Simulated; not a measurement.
# Electron bands of 1T-HfSSe monolayer

1T-HfSSe monolayer, a = 3.675 Å in the plane. The plot shows bands computed with PBE (a plane-wave cutoff of 420 eV and 18 × 18 × 1 k-points). Zero is the top of the valence band.

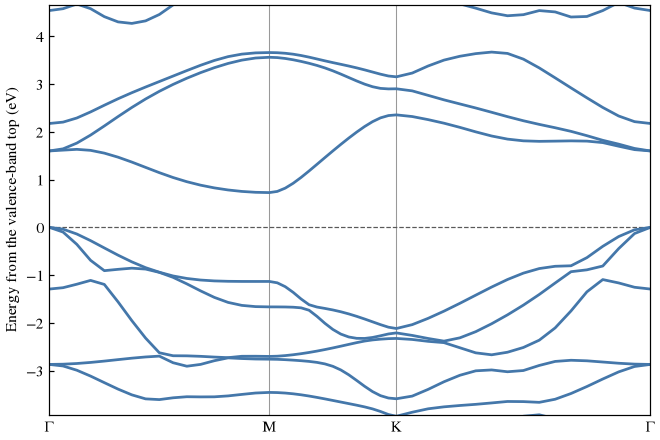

## Questions

1. Where on the path is the highest filled state?
2. Where does the lowest empty state lie?
3. Is the gap on this path direct, and how large is it?

## Answers

1. At Γ.
2. At M.
3. Indirect, 0.73 eV; the smallest vertical gap is 1.60 eV.

Spin–orbit coupling is left out.

Cost of the run (SCF, bands and DOS, PBE-D3(BJ), HfSeS, 3 atoms, k-mesh 18×18×1, cutoff 420 eV): 17 s of wall time on 2 threads of Intel Xeon Platinum 8375C at 2.90GHz (Ice Lake), shared host.
